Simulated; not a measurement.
# BiSe2: a trial structure relaxed, part 2 of 3

Where does BiSe2 go from the start given, anatase type (I4_1/amd, No. 141)?

DFT PBE, scalar-relativistic, plane waves, PAW. The steps go on from the part before.

## (3) Rough relaxation on the coarse mesh

input.yaml reads:

```yaml
crystal:
  lattice:
    - [-2.6065903962, 2.6065903962, 6.5519421478]
    - [2.6065903962, -2.6065903962, 6.5519421478]
    - [2.6065903962, 2.6065903962, -6.5519421478]
  atoms:
    - { symbol: Bi, position: [0.0, 0.0, 0.0] }
    - { symbol: Bi, position: [0.75, 0.25, 0.5] }
    - { symbol: Se, position: [0.2066, 0.2066, 0.0] }
    - { symbol: Se, position: [0.9566, 0.4566, 0.5] }
    - { symbol: Se, position: [0.5434, 0.0434, 0.5] }
    - { symbol: Se, position: [0.7934, 0.7934, 0.0] }
basis:
  ecutwfc: 420
kpoints:
  mp_grid: { grid: [6, 6, 6] }
hamiltonian:
  xc: pbe
scf:
  occupations: { method: gaussian, width: 0.1 }
  lower_state_search: "off"
output:
  forces: true
  stress: true
  eigenvalues: true
relax:
  adjacent_minimum: "off"
  f_tol: 0.04
  max_steps: 70
  cell: { stress_tol: 0.4 }
```

The run is started by

```sh
dft run input.yaml --threads 1 --pin off --max-ram 2560MiB --backend cpu --events-out ev --progress --plain --runs-dir out
```

Log:

```text
Warning: RAYON_NUM_THREADS=1 ignored (pool sized by the plan → 1); use --threads N
basis.fft_grid_basis auto: the FFT boxes are laid along the combinations [[1, 0, 1], [0, 1, 1], [0, 0, 1]] of the cell's own vectors, 5.213, 5.213 and 7.518 Å long. The dense box has 36×36×54 points. Along the cell's own vectors, as sized, it would have 54×54×54, 2.25 times as many. Of the 16 symmetry operations that the crystal satisfies within crystal.symmetry.tolerance (time reversal apart; of a slab, those that keep its plane) the dense box along the cell's own vectors carries 16, and the one as laid loses 12 of those. basis.fft_grid_basis: typed keeps the cell's own vectors: state it where this run's energies or levels are differenced outside the engine with another run's, or held beside a run that keeps those vectors.
Engine: dft, x86_64-unknown-linux-gnu
Pseudopotentials: kind: paw
Pseudopotential: Bi, paw, valence charge 15, recommended cutoff 420 eV (normal), Bi.paw
Pseudopotential: Se, paw, valence charge 16, recommended cutoff 420 eV (normal), Se.paw
Functional definition: PBE
  parameter kappa = 0.804
  parameter beta = 0.06672455060314922
  exchange = pbe_x(kappa = kappa, mu = beta*pi^2/3)
  correlation = pbe_c(beta = beta)
Crystal: 6 atoms, lattice volume = 178.064 Å³
Basis set: ecut = 420 eV, 3517 PW (Γ), FFT grids on a1+a3, a2+a3, a3, exchange–correlation on 72×72×108 points (8 copies of the dense FFT grid, shifted against one another)
Bands: 57, of which v1, the nominal top of the filled ones, is band 47 counted from 1 (46 counted from 0)
Symmetry: 16 space group operations
Space group: I41/amd (ITA 141), of the structure as read, at distance tolerance 5.6e-5 Å
k-points: 30 of 216
Non-local potential: Bi, projectors of the file, l = 0: 2, l = 1: 2, l = 2: 2, l = 3: 2
Non-local potential: Se, projectors of the file, l = 0: 2, l = 1: 2, l = 2: 3, l = 3: 1
PAW form: soft (Blöchl's): semilocal exchange-correlation on the pseudo side does not see the compensation charge
PAW one-centre angular grid: Bi, 590 points (default); XC on 64 Gauss nodes
PAW one-centre angular grid: Se, 590 points (default); XC on 64 Gauss nodes
Initial density: superposition of atomic densities (neutral atoms: chi_scale 0, normalization atom), corrected by the library's trained network
Initial wavefunctions: pseudopotential atomic-orbital guess
Functional: x = pbe(κ = 0.804, μ = 0.2195149727645171), c = pbe(β = 0.06672455060314922)
SCF iter   1: F=—  HF=-46667.583846 eV  |F-HF|=—  |Δ(HF+E_count)|=         —  Δρ=4.27e-3  dr2=2.80e-2  ethr=1.77e-3  ⟨swp⟩=6.3  Hψ=6746  notcnv=0  defer=41
preconditioner: auto → LDOS  [metal: Δε(μ)=0.037 eV  Ē_g=10.312 eV  σ=0.100 eV  W_gap=0.21  n_scr=36 (ndim 8)  ℏωp=16.2 eV  f_vac=0.191  D(μ)=4.08/eV (n_scr^D=32)  β→1.0]
SCF iter   2: F=—  HF=-46667.577717 eV  |F-HF|=—  |Δ(HF+E_count)|=   6.13e-3  Δρ=1.61e-3  dr2=3.92e-3  ethr=2.98e-5  ⟨swp⟩=2.0  Hψ=2621  notcnv=0  defer=81
SCF iter   3: F=—  HF=-46667.576704 eV  |F-HF|=—  |Δ(HF+E_count)|=   1.01e-3  Δρ=1.92e-4  dr2=6.87e-5  ethr=4.17e-6  ⟨swp⟩=2.3  Hψ=2869  notcnv=0  defer=81
SCF iter   4: F=—  HF=-46667.576792 eV  |F-HF|=—  |Δ(HF+E_count)|=   8.86e-5  Δρ=7.51e-5  dr2=1.68e-5  ethr=7.31e-8  ⟨swp⟩=2.0  Hψ=3044  notcnv=0  defer=81
SCF iter   5: F=—  HF=-46667.576785 eV  |F-HF|=—  |Δ(HF+E_count)|=   6.84e-6  Δρ=1.74e-5  dr2=4.48e-7  ethr=1.78e-8  ⟨swp⟩=2.0  Hψ=3046  notcnv=0  defer=81
SCF iter   6: F=-46667.576786 eV  HF=-46667.576786 eV  |F-HF|=2.01e-8  |Δ(HF+E_count)|=   1.14e-7  Δρ=4.76e-6  dr2=3.15e-8  ethr=1.06e-10  ⟨swp⟩=11.2  Hψ=8894  notcnv=0
SCF 1 converged in 6 iterations: F = -46667.576786 eV  dr2 = 3.15e-8
relax step   1: F+E_penalty+E_count = -46667.57678552 eV  Δ(F+E_penalty+E_count) = +0.000e0 eV  max|allowed force component| = 5.033e-1 eV/Å  Δτ_max = 0.0000 Å  P = +13.366 GPa  Ω = 178.064 Å³  (6 SCF iters, dr2 threshold 1.00e-7 eV, accepted)
Crystal: 6 atoms, lattice volume = 203.901 Å³
Basis set: ecut = 420 eV, 3959 PW (Γ), FFT grids on a1+a3, a2+a3, a3, exchange–correlation on 72×72×108 points (8 copies of the dense FFT grid, shifted against one another)
Initial density: handed on by an earlier stage of this run
Initial wavefunctions: those handed on with the density
iter 1 solved again at ethr=6.47e-5 eV; its pass at ethr=3.10e-3 eV (dr2=6.08e-2 eV) is discarded
SCF iter   1: F=—  HF=-46668.880524 eV  |F-HF|=—  |Δ(HF+E_count)|=         —  Δρ=5.18e-3  dr2=6.14e-2  ethr=6.47e-5  ⟨swp⟩=2.0  Hψ=9896  notcnv=0
preconditioner: auto → LDOS  [metal: Δε(μ)=0.019 eV  Ē_g=9.624 eV  σ=0.100 eV  W_gap=0.11  n_scr=36 (ndim 8)  ℏωp=15.2 eV  f_vac=0.224  D(μ)=8.55/eV (n_scr^D=76)  β→1.0]
SCF iter   2: F=—  HF=-46668.871556 eV  |F-HF|=—  |Δ(HF+E_count)|=   8.97e-3  Δρ=2.33e-3  dr2=9.41e-3  ethr=6.47e-5  ⟨swp⟩=2.4  Hψ=2846  notcnv=0
SCF iter   3: F=—  HF=-46668.871500 eV  |F-HF|=—  |Δ(HF+E_count)|=   5.59e-5  Δρ=7.67e-4  dr2=1.99e-3  ethr=1.00e-5  ⟨swp⟩=2.0  Hψ=3128  notcnv=0
SCF iter   4: F=—  HF=-46668.871254 eV  |F-HF|=—  |Δ(HF+E_count)|=   2.46e-4  Δρ=3.69e-4  dr2=2.63e-4  ethr=2.12e-6  ⟨swp⟩=2.0  Hψ=3131  notcnv=0
SCF iter   5: F=—  HF=-46668.871310 eV  |F-HF|=—  |Δ(HF+E_count)|=   5.62e-5  Δρ=6.74e-5  dr2=1.53e-5  ethr=2.80e-7  ⟨swp⟩=2.0  Hψ=3118  notcnv=0
SCF iter   6: F=-46668.871310 eV  HF=-46668.871309 eV  |F-HF|=1.15e-7  |Δ(HF+E_count)|=   4.41e-7  Δρ=1.47e-5  dr2=5.75e-7  ethr=6.38e-10  ⟨swp⟩=6.6  Hψ=9972  notcnv=0
SCF 2 converged in 6 iterations: F = -46668.871310 eV  dr2 = 5.75e-7
relax step   2: F+E_penalty+E_count = -46668.87130954 eV  Δ(F+E_penalty+E_count) = -1.295e0 eV  max|allowed force component| = 1.741e-2 eV/Å  Δτ_max = 0.0415 Å  P = +3.382 GPa  Ω = 203.901 Å³  energy of the carried Pulay correction = -3.928e-3 eV  (6 SCF iters, dr2 threshold 6.00e-7 eV, accepted)
Crystal: 6 atoms, lattice volume = 214.402 Å³
Basis set: ecut = 420 eV, 4207 PW (Γ), FFT grids on a1+a3, a2+a3, a3, exchange–correlation on 72×72×108 points (8 copies of the dense FFT grid, shifted against one another)
iter 1 solved again at ethr=5.84e-6 eV; its pass at ethr=3.10e-3 eV (dr2=5.49e-3 eV) is discarded
SCF iter   1: F=—  HF=-46669.031209 eV  |F-HF|=—  |Δ(HF+E_count)|=         —  Δρ=1.55e-3  dr2=5.46e-3  ethr=5.84e-6  ⟨swp⟩=3.0  Hψ=9956  notcnv=0
preconditioner: auto → LDOS  [metal: Δε(μ)=0.032 eV  Ē_g=9.407 eV  σ=0.100 eV  W_gap=0.18  n_scr=36 (ndim 8)  ℏωp=14.8 eV  f_vac=0.228  D(μ)=8.94/eV (n_scr^D=76)  β→1.0]
SCF iter   2: F=—  HF=-46669.030567 eV  |F-HF|=—  |Δ(HF+E_count)|=   6.42e-4  Δρ=6.78e-4  dr2=8.09e-4  ethr=5.81e-6  ⟨swp⟩=3.0  Hψ=3302  notcnv=0
SCF iter   3: F=—  HF=-46669.030543 eV  |F-HF|=—  |Δ(HF+E_count)|=   2.39e-5  Δρ=2.01e-4  dr2=1.31e-4  ethr=8.60e-7  ⟨swp⟩=3.0  Hψ=3231  notcnv=0
SCF iter   4: F=—  HF=-46669.030655 eV  |F-HF|=—  |Δ(HF+E_count)|=   1.12e-4  Δρ=7.74e-5  dr2=1.29e-5  ethr=1.39e-7  ⟨swp⟩=3.0  Hψ=3340  notcnv=0
SCF iter   5: F=—  HF=-46669.030655 eV  |F-HF|=—  |Δ(HF+E_count)|=   4.63e-7  Δρ=1.70e-5  dr2=1.22e-6  ethr=1.37e-8  ⟨swp⟩=2.0  Hψ=3120  notcnv=0
SCF iter   6: F=-46669.030655 eV  HF=-46669.030655 eV  |F-HF|=2.34e-8  |Δ(HF+E_count)|=   6.10e-7  Δρ=4.22e-6  dr2=4.07e-8  ethr=6.38e-10  ⟨swp⟩=7.9  Hψ=8730  notcnv=0
SCF 3 converged in 6 iterations: F = -46669.030655 eV  dr2 = 4.07e-8
relax step   3: F+E_penalty+E_count = -46669.03065483 eV  Δ(F+E_penalty+E_count) = -1.593e-1 eV  max|allowed force component| = 4.964e-2 eV/Å  Δτ_max = 0.0130 Å  P = +0.913 GPa  Ω = 214.402 Å³  energy of the carried Pulay correction = -5.378e-3 eV  (6 SCF iters, dr2 threshold 6.00e-7 eV, accepted)
Crystal: 6 atoms, lattice volume = 220.449 Å³
Basis set: ecut = 420 eV, 4311 PW (Γ), FFT grids on a1+a3, a2+a3, a3, exchange–correlation on 72×72×108 points (8 copies of the dense FFT grid, shifted against one another)
iter 1 solved again at ethr=2.63e-6 eV; its pass at ethr=3.10e-3 eV (dr2=2.47e-3 eV) is discarded
SCF iter   1: F=—  HF=-46669.052543 eV  |F-HF|=—  |Δ(HF+E_count)|=         —  Δρ=1.20e-3  dr2=2.34e-3  ethr=2.63e-6  ⟨swp⟩=2.3  Hψ=10145  notcnv=0
preconditioner: auto → LDOS  [metal: Δε(μ)=0.008 eV  Ē_g=9.305 eV  σ=0.100 eV  W_gap=0.05  n_scr=36 (ndim 8)  ℏωp=14.6 eV  f_vac=0.233  D(μ)=9.04/eV (n_scr^D=76)  β→1.0]
SCF iter   2: F=—  HF=-46669.052146 eV  |F-HF|=—  |Δ(HF+E_count)|=   3.98e-4  Δρ=4.44e-4  dr2=3.70e-4  ethr=2.49e-6  ⟨swp⟩=3.0  Hψ=3274  notcnv=0
SCF iter   3: F=—  HF=-46669.052249 eV  |F-HF|=—  |Δ(HF+E_count)|=   1.03e-4  Δρ=1.02e-4  dr2=2.85e-5  ethr=3.93e-7  ⟨swp⟩=2.0  Hψ=2252  notcnv=0
SCF iter   4: F=—  HF=-46669.052251 eV  |F-HF|=—  |Δ(HF+E_count)|=   2.74e-6  Δρ=3.88e-5  dr2=3.41e-6  ethr=3.04e-8  ⟨swp⟩=2.0  Hψ=2870  notcnv=0
SCF iter   5: F=-46669.052251 eV  HF=-46669.052251 eV  |F-HF|=5.65e-7  |Δ(HF+E_count)|=   8.50e-8  Δρ=1.13e-5  dr2=5.08e-7  ethr=6.38e-10  ⟨swp⟩=8.2  Hψ=9465  notcnv=0
SCF 4 converged in 5 iterations: F = -46669.052251 eV  dr2 = 5.08e-7
relax step   4: F+E_penalty+E_count = -46669.05225077 eV  Δ(F+E_penalty+E_count) = -2.160e-2 eV  max|allowed force component| = 2.633e-3 eV/Å  Δτ_max = 0.0125 Å  P = -0.074 GPa  Ω = 220.449 Å³  energy of the carried Pulay correction = -6.178e-3 eV  (5 SCF iters, dr2 threshold 6.00e-7 eV, accepted)
Basis set: ecut = 420 eV, 4311 PW (Γ), FFT grids on a1+a3, a2+a3, a3, exchange–correlation on 80×80×108 points (8 copies of the dense FFT grid, shifted against one another)
Initial wavefunctions: pseudopotential atomic-orbital guess (no wavefunctions were taken with the density)
iter 1 solved again at ethr=2.15e-7 eV; its pass at ethr=3.10e-3 eV (dr2=2.02e-4 eV) is discarded
SCF iter   1: F=—  HF=-46668.981123 eV  |F-HF|=—  |Δ(HF+E_count)|=         —  Δρ=1.50e-3  dr2=1.49e-4  ethr=2.15e-7  ⟨swp⟩=3.1  Hψ=10620  notcnv=0
preconditioner: auto → LDOS  [metal: Δε(μ)=0.017 eV  Ē_g=9.292 eV  σ=0.100 eV  W_gap=0.10  n_scr=36 (ndim 8)  ℏωp=14.6 eV  f_vac=0.232  D(μ)=9.13/eV (n_scr^D=76)  β→1.0]
SCF iter   2: F=—  HF=-46669.057351 eV  |F-HF|=—  |Δ(HF+E_count)|=   7.62e-2  Δρ=1.02e-4  dr2=2.57e-5  ethr=1.58e-7  ⟨swp⟩=3.0  Hψ=2733  notcnv=0
SCF iter   3: F=—  HF=-46669.057360 eV  |F-HF|=—  |Δ(HF+E_count)|=   9.06e-6  Δρ=3.34e-5  dr2=2.79e-6  ethr=2.74e-8  ⟨swp⟩=2.0  Hψ=2822  notcnv=0
SCF iter   4: F=—  HF=-46669.057493 eV  |F-HF|=—  |Δ(HF+E_count)|=   1.33e-4  Δρ=1.27e-5  dr2=5.40e-7  ethr=2.97e-9  ⟨swp⟩=2.0  Hψ=3139  notcnv=0
SCF iter   5: F=—  HF=-46669.057495 eV  |F-HF|=—  |Δ(HF+E_count)|=   1.26e-6  Δρ=4.33e-6  dr2=5.75e-8  ethr=5.74e-10  ⟨swp⟩=2.0  Hψ=3139  notcnv=0
SCF iter   6: F=—  HF=-46669.057495 eV  |F-HF|=—  |Δ(HF+E_count)|=   5.75e-8  Δρ=1.45e-6  dr2=5.09e-9  ethr=6.12e-11  ⟨swp⟩=2.0  Hψ=3132  notcnv=0
SCF iter   7: F=-46669.057495 eV  HF=-46669.057495 eV  |F-HF|=2.18e-11  |Δ(HF+E_count)|=   2.61e-8  Δρ=2.52e-7  dr2=1.83e-10  ethr=4.09e-12  ⟨swp⟩=6.8  Hψ=6449  notcnv=0
SCF 5 converged in 7 iterations: F = -46669.057495 eV  dr2 = 1.83e-10
relax step   5: F+E_penalty+E_count = -46669.05749455 eV  Δ(F+E_penalty+E_count) = -5.244e-3 eV  max|allowed force component| = 2.166e-3 eV/Å  Δτ_max = 0.0000 Å  P = -0.055 GPa  Ω = 220.449 Å³  stress off target by 1.01e-1 GPa  SCF on the basis re-selected at this cell (its energy is not comparable with the rows above)  (7 SCF iters)
basis re-selected at this cell: Δ(F+E_penalty+E_count) = -5.244e-3 eV, ΔP = +0.018 GPa vs the last step (what re-selecting the basis moved, of the pressure what is left beyond the Pulay correction that the steps carried, after the strain that the cell walked since its last selection, with what the two solves' SCF thresholds leave and, on support functions, any second-order correction that the steps lacked; it is no measure of the basis error at this ecutwfc). The dense FFT grid was sized anew with the basis: this SCF ran on 40×40×54 points, the steps before it on 36×36×54, so part of this shift can come from that change (see relax.cell in the input reference). This SCF's stress stands 1.01e-1 GPa from its target on what of the cell is left free (relax.cell.stress_tol is 4.00e-1 GPa) and its largest allowed force component is 2.17e-3 eV/Å (relax.f_tol is 4.00e-2 eV/Å): within both
SCF converged after 7 iterations
Free energy (F): -46669.057495 eV
Harris-Foulkes:  -46669.057495 eV  (|F-HF|=2.18e-11)
Internal energy: -46669.011853 eV  (E = F + TS)
E sigma→0 (E₀):  -46669.034674 eV
Entropy (-TS):   -0.045642 eV (-7.607 meV/atom)
Fermi energy:    4.665966 eV
--- Per-component energies (eV) ---
  E_band       = -2054.451074
  E_kinetic    = 1071.513495
  E_local      = -15546.230523  (includes V_loc(G=0)·N_el)
  E_nonlocal   = -1257.580378
  E_hartree    = 7026.717667
  E_xc         = -715.691892
  E_vxc        = -675.813211  (∫ρ·V_xc dr)
  E_paw        = -28973.228293  (= ΣΔE_a)
  E_vpaw       = 300.228717  (= ΣTr[D̂ρ^β])
  E_aug_tail   = -0.003205  (compensation charges beyond the density's cutoff)
  E_ewald      = -8274.508724
  E_smearing   = -0.045642  (= −TS)
  E_closure    = -0.000000  (closes the sum)
  Σ components = -46669.057495   (vs F -46669.057495, Δ=0.00e0)
--- Forces (eV/Å), atoms counted from 1 ---
  atom   1  Bi     0.00000000     0.00000000     0.00000000
  atom   2  Bi     0.00000000     0.00000000     0.00000000
  atom   3  Se     0.00000000     0.00000000     0.00216619
  atom   4  Se     0.00000000     0.00000000     0.00216619
  atom   5  Se     0.00000000     0.00000000    -0.00216619
  atom   6  Se     0.00000000     0.00000000    -0.00216619
  max |Σ_I F_I| component: 1.95e-18 eV/Å
--- Stress (GPa, compression-positive) ---
       -0.100767      -0.000000       0.000000
       -0.000000      -0.100767       0.000000
        0.000000       0.000000       0.035306
  P = ⅓ Tr σ = -0.0554 GPa (-0.554 kbar)
--- Band table (eV; the first three rows and the last of 30) ---
  k-point 0: bands = ["-42.1024", "-42.1023", "-42.1022", "-42.1021", "-42.0991", "-42.0991", "-42.0984", "-42.0984", "-41.9937", "-41.9936", "-41.9935", "-41.9934", "-41.9787", "-41.9787", "-41.9786", "-41.9786", "-41.9499", "-41.9498", "-41.9496", "-41.9495", "-18.0421", "-18.0397", "-18.0298", "-18.0168", "-18.0090", "-18.0090", "-18.0055", "-18.0036", "-18.0007", "-18.0007", "-8.8242", "-7.1271", "-7.0704", "-6.6101", "-5.1201", "-3.0500", "0.4535", "0.4535", "0.9971", "1.3095", "1.3095", "3.1709", "3.6027", "4.2685", "4.2685", "4.3915", "4.3915", "4.9371", "6.9917", "9.5706", "9.5706", "9.7616", "9.9089", "9.9854", "9.9854", "10.6410", "11.6903"]
  k-point 1: bands = ["-42.1024", "-42.1023", "-42.1022", "-42.1021", "-42.0991", "-42.0991", "-42.0984", "-42.0984", "-41.9937", "-41.9935", "-41.9935", "-41.9934", "-41.9786", "-41.9786", "-41.9786", "-41.9786", "-41.9498", "-41.9498", "-41.9496", "-41.9496", "-18.0406", "-18.0384", "-18.0289", "-18.0176", "-18.0085", "-18.0082", "-18.0055", "-18.0041", "-18.0013", "-18.0009", "-8.6673", "-7.1111", "-6.9988", "-6.7306", "-5.4970", "-3.5632", "0.7708", "0.9040", "1.0723", "1.9242", "2.1127", "2.9019", "3.5767", "4.0340", "4.1984", "4.3165", "4.5008", "4.7924", "7.1595", "8.5953", "9.0706", "9.2535", "9.2920", "10.2245", "10.2854", "11.3528", "12.0601"]
  k-point 2: bands = ["-42.1023", "-42.1023", "-42.1022", "-42.1022", "-42.0989", "-42.0989", "-42.0986", "-42.0986", "-41.9936", "-41.9935", "-41.9935", "-41.9935", "-41.9786", "-41.9786", "-41.9786", "-41.9786", "-41.9498", "-41.9498", "-41.9496", "-41.9496", "-18.0373", "-18.0360", "-18.0265", "-18.0199", "-18.0071", "-18.0067", "-18.0049", "-18.0047", "-18.0028", "-18.0015", "-8.2129", "-7.1722", "-6.9704", "-6.8850", "-6.0024", "-4.5571", "0.9321", "1.8803", "2.4742", "2.4828", "2.6600", "3.4279", "3.5091", "3.9277", "4.3361", "4.3677", "4.5716", "4.7068", "6.9181", "7.2352", "7.6566", "7.9476", "8.1216", "9.3938", "11.4885", "11.8631", "11.9413"]
  k-point 29: bands = ["-42.1024", "-42.1024", "-42.1022", "-42.1022", "-42.0991", "-42.0991", "-42.0984", "-42.0984", "-41.9936", "-41.9936", "-41.9934", "-41.9934", "-41.9787", "-41.9787", "-41.9786", "-41.9786", "-41.9498", "-41.9498", "-41.9496", "-41.9496", "-18.0451", "-18.0451", "-18.0190", "-18.0190", "-18.0106", "-18.0106", "-18.0046", "-18.0046", "-17.9992", "-17.9992", "-8.3131", "-8.3131", "-6.5908", "-6.5908", "-4.0264", "-4.0264", "0.2649", "0.2649", "1.6926", "1.6926", "1.7693", "1.7693", "3.9414", "3.9414", "4.3781", "4.3781", "4.4666", "4.4666", "8.4258", "8.4258", "9.6068", "9.6068", "9.6773", "9.6773", "10.9392", "10.9392", "11.3142"]
--- Relaxed structure (4 steps of the walk, 4 accepted, 1 SCFs on fresh bases) ---
  F+E_penalty+E_count = -46669.05749455 eV   max|allowed force component| = 2.166e-3 eV/Å   (the final SCF, on the basis selected at the relaxed cell)
  cell:  # Å, volume = 220.4493 Å³
    - [-2.8353894950804563, 2.8353894950804563, 6.855250290548283]
    - [2.8353894950804563, -2.8353894950804563, 6.855250290548283]
    - [2.8353894950804563, 2.8353894950804563, -6.855250290548283]
  atoms:
    - { symbol: Bi, position: [8.825492435904646e-20, 8.825492435904595e-20, -6.803755945092129e-34] }
    - { symbol: Bi, position: [0.7500000000000001, 0.24999999999999994, 0.5000000000000001] }
    - { symbol: Se, position: [0.20981268674267228, 0.20981268674267228, 9.441151543533533e-34] }
    - { symbol: Se, position: [0.9598126867426724, 0.4598126867426724, 0.5] }
    - { symbol: Se, position: [0.5401873132573277, 0.04018731325732769, 0.5] }
    - { symbol: Se, position: [0.7901873132573277, 0.7901873132573277, 2.4579611260122533e-33] }
```

It took 78 s on 1 thread of Intel Xeon 6975P-C (Granite Rapids), shared host; peak memory 0.65 GiB.

Step by step:

```
step  energy from step 1 (eV/cell)  largest force component (eV/Å)  pressure (GPa)  volume (Å³)
   1                        0.0000                          0.5033           13.37       178.06
   2                       -1.2945                          0.0174            3.38       203.90
   3                       -1.4539                          0.0496            0.91       214.40
   4                       -1.4755                          0.0026           -0.07       220.45
   5                       -1.4807                          0.0022           -0.06       220.45
```

Step 1 is the start. Step 5 repeats the geometry before it on a plane-wave basis chosen anew for that cell, so its energy need not be comparable with the rows above.

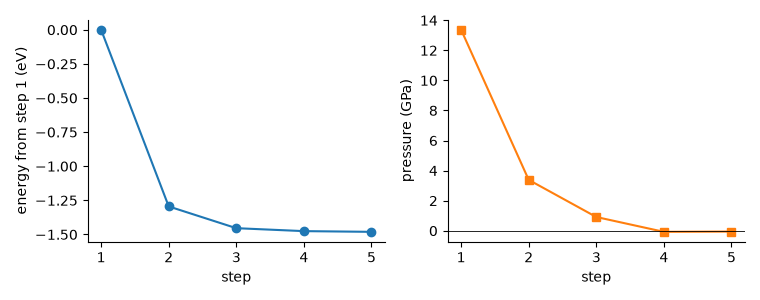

Energy and pressure along the relaxation.

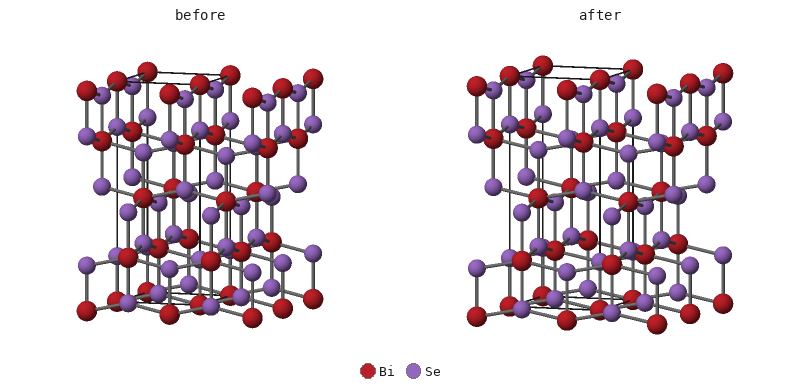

Before and after, at one scale.

Lengths and angles in the start's conventional setting:

|  | before | after | change |
| --- | --- | --- | --- |
| a (Å) | 5.213 | 5.671 | +8.8 % |
| b (Å) | 5.213 | 5.671 | +8.8 % |
| c (Å) | 13.104 | 13.711 | +4.6 % |
| volume (Å³/atom) | 29.68 | 36.74 | +23.8 % |
| shortest distance (Å) | 2.668 | 2.877 | +7.8 % |
| space group (0.01 Å) | I4_1/amd | I4_1/amd | same |

The run keeps the 16 symmetry operations of the start, so it could not have lowered the symmetry.

(Continued in part 3 of 3.)
